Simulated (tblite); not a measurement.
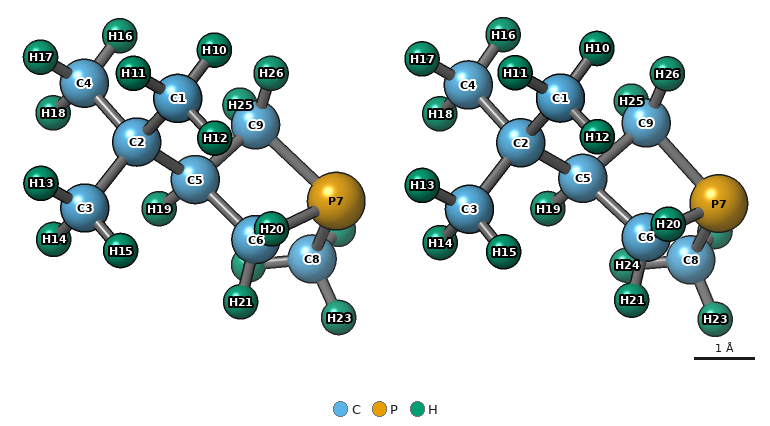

Two geometries of C$_{8}$H$_{17}$P, drawn at one scale. One is the start of a relaxation, the other its converged end. The picture is a ball-and-stick view, seen from a free direction.

The calculation used GFN2-xTB geometry optimisation, gas phase (tblite). 

Which of the two is the end point?

The left one is the relaxed one. The atom that moves furthest after the best rigid fit is an H atom (0.21 Å). Largest moves by element: H 0.21 Å, C 0.11 Å, P 0.08 Å. Near-neighbour distances that change, for instance: C–P 1.835 → 1.878 Å, C–C 1.567 → 1.539 Å, C–H 1.111 → 1.088 Å, C–P 1.836 → 1.856 Å. Among the angles between lasting bonds that change: C–P–C 102.5° → 98.8°, C–P–C 102.1° → 98.8°, C–C–H 116.3° → 113.1°. The energy falls by 0.201 eV in 56 geometry steps.
